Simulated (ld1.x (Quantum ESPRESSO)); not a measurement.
# A TM potential for O, from input to tests

Do these settings give a usable potential? It is generated, then checked for transferability, scattering, ghosts and hardness.

Method: ld1.x (Quantum ESPRESSO) 7.5, PBE, scalar-relativistic.

## (1) Starting point

The settings as typed:

```json
{
 "element": "oxygen (O, Z = 8)",
 "type": "norm-conserving Troullier–Martins (Kleinman–Bylander form)",
 "frozen core": "[He]",
 "valence charge": "6",
 "reference configuration": "2s2 2p4",
 "partial waves": "2p (bound): rc 1.85 bohr; 3d channel at 0.1 Ry: rc 1.60 bohr; 2s (bound): rc 0.70 bohr",
 "local potential": "the s channel",
 "core correction": "a·sin(br)/r model core, default radius (core density twice the valence density)"
}
```

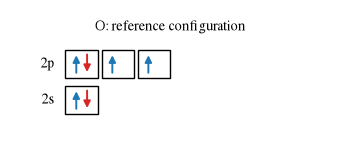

The outer shells as boxes. The arrows follow Hund's rule for the drawing; the calculation itself is spin-unpolarised.

The nodes and maxima of the atom's own shells, from an earlier all-electron run, set the scale for the radii.

All-electron outer shells of the reference configuration (PBE, scalar-relativistic, ld1.x):

```tsv
shell	level (eV)	outermost node (bohr)	outermost maximum (bohr)
1s	-514.70	–	0.13
2s	-23.96	0.28	0.87
2p	-9.03	–	0.82
```

## (2) The generation run

The input, O.in:

```
 &input
   title='O', zed=8., rel=1, dft='PBE', iswitch=3,
   config='[He] 2s2 2p4 3d-2',
   nld=3, rlderiv=2.00, eminld=-4.0, emaxld=5.0, deld=0.02
 /
 &inputp
   pseudotype=2, tm=.true., lloc=0,
   nlcc=.true.,
   file_pseudopw='O.UPF', file_wfcaegen='ae.wfc', file_wfcncgen='nc.wfc', file_beta='beta', file_chi='chi'
 /
3
2P  2  1   4.00   0.00  1.85  1.85  0.0
3D  3  2  -2.00   0.10  1.60  1.60  0.0
2S  1  0   2.00   0.00  0.70  0.70  0.0
 &test
   configts(1)='2s2 2p4'
 /
```

Run with:

```sh
$ ld1.x < O.in > O.out
```

The output, O.out (without the banner and most projector matrices):

```text
     Program LD1 v.7.5
     --------------------------- All-electron run ----------------------------

     O
     scalar relativistic calculation

     atomic number is  8.00
     dft =PBE   lsd =0 sic =0 latt =0  beta=0.20 tr2=1.0E-14
     Exchange-correlation= PBE
                           (   1   4   3   4   0   0   0)
     mesh =1095 r(mesh) =  99.04343 a.u. xmin = -7.00 dx = 0.01250
     1 Ry =  13.60569312 eV, c = 137.03599908

     n l     nl                  e(Ry)          e(Ha)          e(eV)
     1 0     1S 1( 2.00)       -37.8295       -18.9148      -514.6969
     2 0     2S 1( 2.00)        -1.7611        -0.8806       -23.9616
     2 1     2P 1( 4.00)        -0.6637        -0.3319        -9.0308

     final scf error:  9.7E-15 reached in  23 iterations

     Etot =    -150.004152 Ry,     -75.002076 Ha,   -2040.910458 eV

     Ekin =     149.791567 Ry,      74.895784 Ha,    2038.018097 eV
     Encl =    -356.113718 Ry,    -178.056859 Ha,   -4845.173959 eV
     Eh   =      72.868749 Ry,      36.434374 Ha,     991.429835 eV
     Exc  =     -16.550750 Ry,      -8.275375 Ha,    -225.184431 eV

     normalization and overlap integrals

     s(1S/1S) =  1.000000  <r> =   0.1995  <r2> =    0.0538  r(max) =   0.1298
     s(2S/2S) =  1.000000  <r> =   1.1394  <r2> =    1.5805  r(max) =   0.8677
     s(2P/2P) =  1.000000  <r> =   1.2657  <r2> =    2.1375  r(max) =   0.8151

     ------------------------ End of All-electron run ------------------------

     --------------------- Generating NC pseudopotential ---------------------

      Generating local pot.: lloc=0, matching radius rcloc =   0.7000

      Computing core charge for nlcc:

       r > 0.34 : true rho core
       r < 0.34 : rho core = a sin(br)/r    a=  12.52  b=   7.54

      Integrated core pseudo-charge :   0.83

      Wfc   2P  rcut= 1.860  Using Troullier-Martins method

      Wfc   3D  rcut= 1.601  Using Troullier-Martins method

     ------------------- End of pseudopotential generation -------------------

     [... the all-electron block is printed once more ...]


     Computing logarithmic derivative in   1.99238
     Computing logarithmic derivative in   1.99238
     Computing the partial wave expansion
       no projector for channel:   0
     R is outside the sphere for l=    1 j= 0.00
     R is outside the sphere for l=    2 j= 0.00

     ---------------------- Testing the pseudopotential ----------------------

     O
     scalar relativistic calculation

     atomic number is  8.00   valence charge is  6.00
     dft =PBE   lsd =0 sic =0 latt =0  beta=0.20 tr2=1.0E-14
     mesh =1095 r(mesh) =  99.04343 xmin = -7.00 dx = 0.01250

     n l     nl             e AE (Ry)        e PS (Ry)    De AE-PS (Ry)
     1 0     2S   1( 2.00)       -1.76114       -1.76117        0.00003
     2 1     2P   1( 4.00)       -0.66375       -0.66375        0.00000

     eps = 9.5E-15  iter = 14

     Etot =    -150.004152 Ry,     -75.002076 Ha,   -2040.910458 eV
     Etotps =   -33.070636 Ry,     -16.535318 Ha,    -449.948926 eV

     Ekin =      19.473808 Ry,       9.736904 Ha,     264.954659 eV
     Encl =     -64.451845 Ry,     -32.225923 Ha,    -876.912026 eV
     Ehrt =      26.689902 Ry,      13.344951 Ha,     363.134612 eV
     Ecxc =      -8.625143 Ry,      -4.312572 Ha,    -117.351049 eV
     (Ecc =      -2.004815 Ry,      -1.002407 Ha,     -27.276892 eV)
     Epseu=      -6.157358 Ry,      -3.078679 Ha,     -83.775122 eV

     ---------------------- End of pseudopotential test ----------------------
```

It took 0.85 s on 1 thread of Neoverse-V1, shared host. (Generation and the later configuration tests together.)

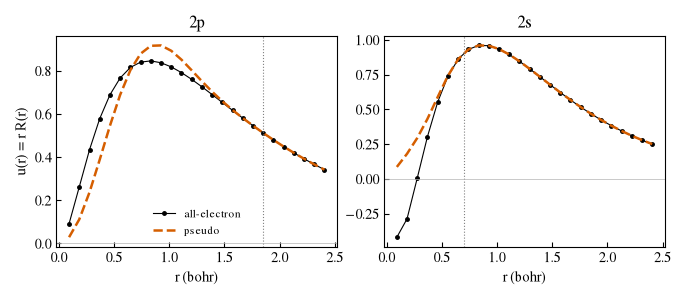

Bound waves of the atom and their pseudo partners (2p, 2s), with the matching radii dotted. The curves join 26 sampled radii.

## (3) Testing the new file in other configurations

The input, O.test.in:

```
 &input
   title='O', zed=8., rel=1, dft='PBE', iswitch=2,
   config='[He] 2s2 2p4 3d-2'
 /
 &test
   file_pseudo='O.UPF', nconf=8,
   configts(1)='2s2 2p4',
   configts(2)='2s2 2p3',
   configts(3)='2s2 2p2',
   configts(4)='2s2 2p1',
   configts(5)='2s2 2p0',
   configts(6)='2s1 2p4',
   configts(7)='2s2 2p4.3',
   configts(8)='2s1 2p5'
 /
```

Run with:

```sh
$ ld1.x < O.test.in > O.test.out
```

O.test.out, the pseudopotential blocks, each with the warnings that came before it:

```text
     ---------------------- Testing the pseudopotential ----------------------

     O
     scalar relativistic calculation

     atomic number is  8.00   valence charge is  6.00
     dft =PBE   lsd =0 sic =0 latt =0  beta=0.20 tr2=1.0E-14
     mesh =1095 r(mesh) =  99.04343 xmin = -7.00 dx = 0.01250

     n l     nl             e AE (Ry)        e PS (Ry)    De AE-PS (Ry)
     1 0     2S   1( 2.00)       -1.76114       -1.76117        0.00003
     2 1     2P   1( 4.00)       -0.66375       -0.66375        0.00000

     eps = 6.6E-15  iter = 14

     Etot =    -150.004152 Ry,     -75.002076 Ha,   -2040.910457 eV
     Etotps =   -33.070636 Ry,     -16.535318 Ha,    -449.948927 eV

     Ekin =      19.473808 Ry,       9.736904 Ha,     264.954658 eV
     Encl =     -64.451845 Ry,     -32.225923 Ha,    -876.912026 eV
     Ehrt =      26.689902 Ry,      13.344951 Ha,     363.134612 eV
     Ecxc =      -8.625143 Ry,      -4.312572 Ha,    -117.351049 eV
     (Ecc =      -2.004815 Ry,      -1.002407 Ha,     -27.276892 eV)
     Epseu=      -6.157358 Ry,      -3.078679 Ha,     -83.775122 eV

     ---------------------- End of pseudopotential test ----------------------

     ---------------------- Testing the pseudopotential ----------------------

     O
     [...]
     n l     nl             e AE (Ry)        e PS (Ry)    De AE-PS (Ry)
     1 0     2S   1( 2.00)       -2.91523       -2.91725        0.00202
     2 1     2P   1( 3.00)       -1.79705       -1.78712       -0.00992  !

     eps = 7.0E-15  iter = 10

     Etot =    -148.796508 Ry,     -74.398254 Ha,   -2024.479622 eV
     Etotps =   -31.866203 Ry,     -15.933102 Ha,    -433.561782 eV
     dEtot_ae =       1.207644 Ry
     dEtot_ps =       1.204433 Ry,   Delta E=       0.003211 Ry

     [...]
     ---------------------- End of pseudopotential test ----------------------

     ---------------------- Testing the pseudopotential ----------------------

     O
     [...]
     n l     nl             e AE (Ry)        e PS (Ry)    De AE-PS (Ry)
     1 0     2S   1( 2.00)       -4.28836       -4.27753       -0.01083  !
     2 1     2P   1( 2.00)       -3.17823       -3.12655       -0.05168  !

     eps = 2.2E-16  iter =  9

     Etot =    -146.327963 Ry,     -73.163981 Ha,   -1990.893355 eV
     Etotps =   -29.424723 Ry,     -14.712361 Ha,    -400.343749 eV
     dEtot_ae =       3.676189 Ry
     dEtot_ps =       3.645913 Ry,   Delta E=       0.030276 Ry

     [...]
     ---------------------- End of pseudopotential test ----------------------

     Warning: n=2, l=1 expected 0 nodes, found 1
     ---------------------- Testing the pseudopotential ----------------------

     O
     [...]
     n l     nl             e AE (Ry)        e PS (Ry)    De AE-PS (Ry)
     1 0     2S   1( 2.00)       -5.84242       -5.78801       -0.05441  !
     2 1     2P   1( 1.00)       -4.77428       -4.62521       -0.14907  !

     eps = 8.9E-15  iter =  8

     Etot =    -142.368669 Ry,     -71.184335 Ha,   -1937.024424 eV
     Etotps =   -25.560055 Ry,     -12.780028 Ha,    -347.762270 eV
     dEtot_ae =       7.635483 Ry
     dEtot_ps =       7.510581 Ry,   Delta E=       0.124902 Ry

     [...]
     ---------------------- End of pseudopotential test ----------------------

     ---------------------- Testing the pseudopotential ----------------------

     O
     [...]
     n l     nl             e AE (Ry)        e PS (Ry)    De AE-PS (Ry)
     1 0     2S   1( 2.00)       -7.55005       -7.40409       -0.14596  !
     2 1     2P   1( 0.00)       -6.56027       -6.23388       -0.32639  !

     eps = 1.7E-15  iter =  7

     Etot =    -136.716273 Ry,     -68.358137 Ha,   -1860.119656 eV
     Etotps =   -20.137457 Ry,     -10.068729 Ha,    -273.984065 eV
     dEtot_ae =      13.287879 Ry
     dEtot_ps =      12.933179 Ry,   Delta E=       0.354700 Ry

     [...]
     ---------------------- End of pseudopotential test ----------------------

     ---------------------- Testing the pseudopotential ----------------------

     O
     [...]
     n l     nl             e AE (Ry)        e PS (Ry)    De AE-PS (Ry)
     1 0     2S   1( 1.00)       -2.92540       -2.94440        0.01900  !
     2 1     2P   1( 4.00)       -1.80506       -1.81310        0.00804  !

     eps = 2.9E-15  iter =  9

     Etot =    -147.677224 Ry,     -73.838612 Ha,   -2009.250990 eV
     Etotps =   -30.735483 Ry,     -15.367742 Ha,    -418.177552 eV
     dEtot_ae =       2.326928 Ry
     dEtot_ps =       2.335153 Ry,   Delta E=      -0.008225 Ry

     [...]
     ---------------------- End of pseudopotential test ----------------------

     ---------------------- Testing the pseudopotential ----------------------

     O
     [...]
     n l     nl             e AE (Ry)        e PS (Ry)    De AE-PS (Ry)
     1 0     2S   1( 2.00)       -1.46858       -1.46730       -0.00129
     2 1     2P   1( 4.30)       -0.38148       -0.38161        0.00012

     eps = 4.7E-15  iter = 22

     Etot =    -150.160161 Ry,     -75.080080 Ha,   -2043.033064 eV
     Etotps =   -33.226692 Ry,     -16.613346 Ha,    -452.072181 eV
     dEtot_ae =      -0.156009 Ry
     dEtot_ps =      -0.156056 Ry,   Delta E=       0.000048 Ry

     [...]
     ---------------------- End of pseudopotential test ----------------------

     ---------------------- Testing the pseudopotential ----------------------

     O
     [...]
     n l     nl             e AE (Ry)        e PS (Ry)    De AE-PS (Ry)
     1 0     2S   1( 1.00)       -1.79485       -1.80101        0.00616  !
     2 1     2P   1( 5.00)       -0.69467       -0.70031        0.00563  !

     eps = 6.2E-15  iter =  9

     Etot =    -148.905333 Ry,     -74.452667 Ha,   -2025.960272 eV
     Etotps =   -31.971536 Ry,     -15.985768 Ha,    -434.994911 eV
     dEtot_ae =       1.098818 Ry
     dEtot_ps =       1.099100 Ry,   Delta E=      -0.000281 Ry

     [...]
     ---------------------- End of pseudopotential test ----------------------
```

The tests as a table, with energies relative to 2s2 2p4. A star marks tests that logged a warning.

| valence configuration | charge | ΔE all-electron (eV) | error AE − PS (meV) |
| --- | --- | --- | --- |
| 2s2 2p3 | +1 | 16.431 | +44 |
| 2s2 2p2 | +2 | 50.017 | +412 |
| 2s2 2p1 * | +3 | 103.886 | +1699 |
| 2s2 2p0 | +4 | 180.791 | +4826 |
| 2s1 2p4 | +1 | 31.659 | -112 |
| 2s2 2p4.3 | -0.3 | -2.123 | +0.7 |
| 2s1 2p5 | 0 | 14.950 | -3.8 |

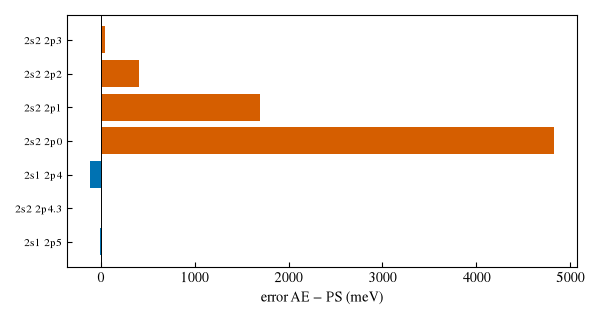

Error of the potential in each test configuration.

## (4) Does it scatter like the atom?

Taken from the files of the generation run. The phase is arctan(r·u′/u) with u = r·R, unwrapped, with energies in Ry. A pole is an energy at which the radial function vanishes at the test radius. The pseudo phase is shifted by a multiple of π to meet the all-electron one at the reference energy. Levels narrower than the energy grid can be missing from the poles. The last column is the largest difference on the grid between −1 and +1 Ry.

| channel | radius (bohr) | reference (Ry) | poles AE | poles PS | window around the reference with phases within 0.05 rad (Ry) | largest difference near zero (rad) |
| --- | --- | --- | --- | --- | --- | --- |
| s | 1.99 | -1.76 | -1.27 | -1.27 | the whole range | 0.001 |
| p | 1.99 | -0.66 | -0.10 | -0.09 | below 2.0 | 0.011 |
| d | 1.99 | 0.10 | none | none | the whole range | 0.000 |

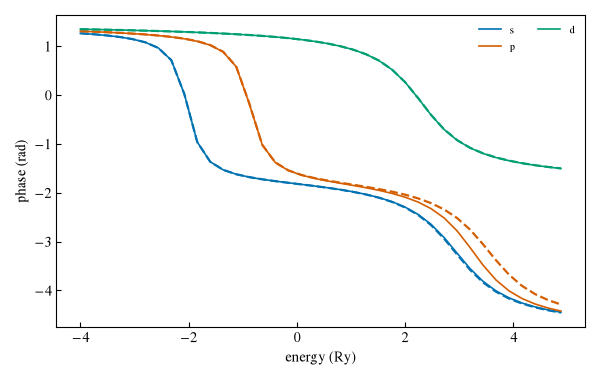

All-electron (solid) and pseudo (dashed) phases against energy.

## (5) Plane-wave convergence, by spherical Bessel functions

This step uses the generator's waves and projectors in a separate script. Basis: spherical Bessel functions vanishing at 20 bohr, q² up to the cutoff; potential fixed at the reference.

All-electron valence levels (Ry): 2p -0.6637, 2s -1.7611. The lowest levels of each channel (Ry) by cutoff; the last column sums, over occupied levels, occupation times the distance from the level at 400 Ry. A positive value at high cutoff is not a bound level.

| cutoff (Ry) | p #1 | d #1 | s #1 | f #1 | Σ f·Δε (mRy) |
| --- | --- | --- | --- | --- | --- |
| 8 | -0.0801 | 0.0792 | -1.5459 | 0.1206 | 2765.1 |
| 15 | -0.3225 | 0.0792 | -1.5571 | 0.1206 | 1773.0 |
| 25 | -0.5779 | 0.0792 | -1.6069 | 0.1206 | 651.7 |
| 35 | -0.6545 | 0.0792 | -1.6734 | 0.1206 | 212.6 |
| 50 | -0.6634 | 0.0792 | -1.7344 | 0.1206 | 54.9 |
| 70 | -0.6636 | 0.0792 | -1.7548 | 0.1206 | 13.5 |
| 80 | -0.6637 | 0.0792 | -1.7566 | 0.1206 | 9.5 |
| 100 | -0.6637 | 0.0792 | -1.7571 | 0.1206 | 8.2 |
| 120 | -0.6637 | 0.0792 | -1.7576 | 0.1206 | 7.2 |
| 180 | -0.6637 | 0.0792 | -1.7605 | 0.1206 | 1.3 |
| 200 | -0.6637 | 0.0792 | -1.7609 | 0.1206 | 0.5 |
| 260 | -0.6637 | 0.0792 | -1.7610 | 0.1206 | 0.2 |
| 400 | -0.6637 | 0.0792 | -1.7612 | 0.1206 | 0.0 |

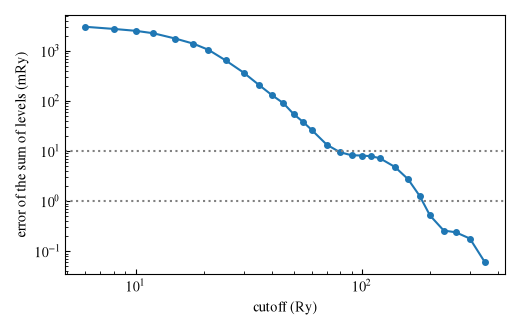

Occupation-weighted error of the valence levels against the cutoff; the dotted lines mark 10 and 1 mRy.

The sum stays within 10 mRy from 80 Ry and within 1 mRy from 200 Ry. The sum leaves out empty levels, which can need more. Ghost test: no level below the all-electron spectrum of its channel (p, d, s, f tested).

## (6) Outcome

| quantity | value |
| --- | --- |
| cutoffs for 10 and 1 mRy, occupied levels | 80 Ry and 200 Ry |
| bound ghosts | none found |
| largest test error (AE − PS) | +4826 meV, for 2s2 2p0 |
| largest phase difference near zero energy, channels read | 0.011 rad |

By total energies transferability is poor: the largest error is 4826 meV on 180.8 eV, for 2s2 2p0. That test lies far up in energy; among those under 40 eV, nearer to bonding, the largest error is 112 meV. It counts as hard, with 80 Ry needed at the looser tolerance. The slowest occupied level is 2s: taken alone it needs 180 Ry to come within 1 mRy, against 45 Ry for 2p. No bound ghost shows below the valence levels. Near zero energy the phases of the channels with partial waves agree within 0.011 rad. All of this concerns the isolated atom, not yet a solid.
